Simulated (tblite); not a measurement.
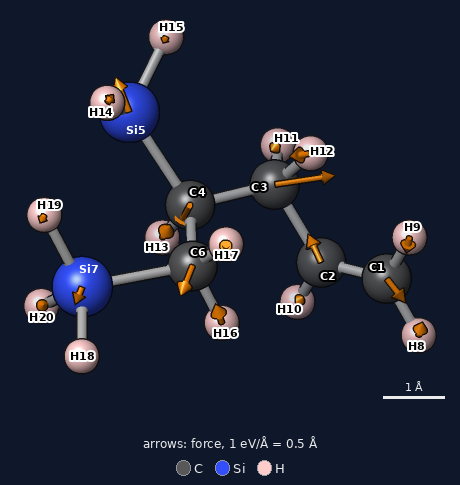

Starting geometry of C₅H₁₃Si₂ (multiplicity 2) with the computed forces as orange arrows. Style: ball-and-stick. Shown at a tilt.

All numbers below come from tblite 0.8.0, GFN2-xTB geometry optimisation, gas phase. 

Is this structure relaxed? If not, where do the atoms go?

It isn't relaxed: the largest force vector, on C3, is 2.08 eV/Å. The final displacements have little in common with the starting forces (cosine between the two patterns 0.20). The largest move after the best rigid fit is that of H14, 0.92 Å. By element the largest moves are H 0.92 Å, C 0.19 Å, Si 0.16 Å. Among the contacts that change: Si5–Si7 3.195 → 3.365 Å, C3–C4 1.491 → 1.540 Å, C4–Si5 1.855 → 1.902 Å, C4–H13 1.141 → 1.097 Å. Bond angles that change, for instance: C4–C6–Si7 105.6° → 112.8°, C1–C2–C3 119.1° → 124.9°, C2–C3–H12 104.4° → 109.9°. Among other motions, groups turn about C4–Si5 by about 45°. After 116 geometry steps the energy has fallen by 12.6 kcal/mol. Cost: 2.4 s on 1 thread of Intel(R) Xeon(R) Processor @ 2.70GHz, on a shared host.
